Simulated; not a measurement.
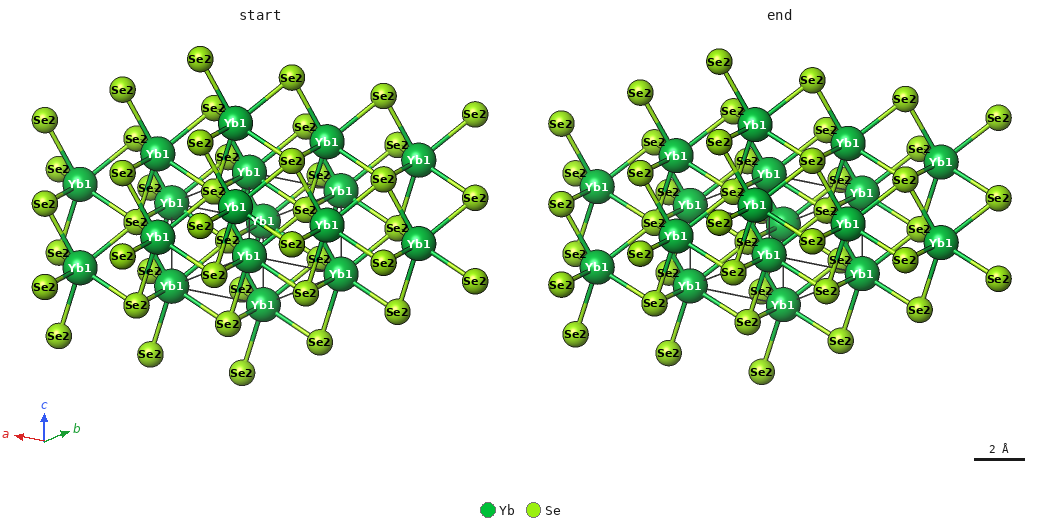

The structure of crystalline YbSe (built on the WC type) (coarse preliminary run) before (left) and after (right) a relaxation, at one scale.

The picture is a ball-and-stick view of the cell of the calculation, repeated 2 × 2 × 1 with one cell outlined, seen from a free direction.

Computed with an electronic-structure code, DFT PBE, scalar-relativistic, plane waves, PAW.

Input file:
```yaml
crystal:
  lattice:
    - [3.9685415968, 0.0, 0.0]
    - [-1.9842707984, 3.4368578388, 0.0]
    - [0.0, 0.0, 3.8730999806]
  atoms:
    - { symbol: Yb, position: [0.0, 0.0, 0.0] }
    - { symbol: Se, position: [0.6666666667, 0.3333333333, 0.5] }
basis:
  ecutwfc: 420
  ecutrho_ratio: 4
kpoints:
  mp_grid: { grid: [6, 6, 6] }
hamiltonian:
  xc: pbe
scf:
  occupations: { method: gaussian, width: 0.05 }
output:
  forces: true
  stress: true
  eigenvalues: true
relax:
  f_tol: 0.03
  max_steps: 60
  cell: { stress_tol: 0.3 }
```

Command:
```bash
dft run input.yaml --threads 2 --pin off --max-ram 2662MiB --backend cpu --events-out ev --progress --plain --runs-dir out
```

Describe what moved and what it gained.

Answer. No atom moves by more than 0.005 Å relative to the cell. The drawn cell changes as follows: a = b 3.969 → 4.031 Å (+1.6 %), c 3.873 → 3.738 Å (−3.5 %); the volume changes by −0.4 %. Among the contacts that change: Yb1–Se2 3.000 → 2.985 Å. Among the angles between lasting bonds that change: Yb1–Se2–Yb1 80.4° → 77.5°, Se2–Yb1–Se2 80.4° → 77.5°, Se2–Yb1–Se2 82.8° → 84.9°. The space group stays P-6m2 (No. 187). The energy falls by 15.7 meV per atom in 2 accepted moves (3 points after the start). All forces vanish by symmetry, so only the cell relaxes. Pressure: −0.76 GPa at the start and −0.04 GPa at the end. The SCF was repeated once at an unchanged geometry on a basis and grid sized afresh for the cell, which shifted the energy by less than 0.05 meV per atom at most.

Limits of the set-up: 4f states are treated without a Hubbard U.

Timing: the PBE cell relaxation behind this (2 atoms in its input) took 9.5 s on 2 threads of Arm Neoverse V2, with a peak memory of 0.37 GiB. The host was shared, so the time is rough. The program was a development build.
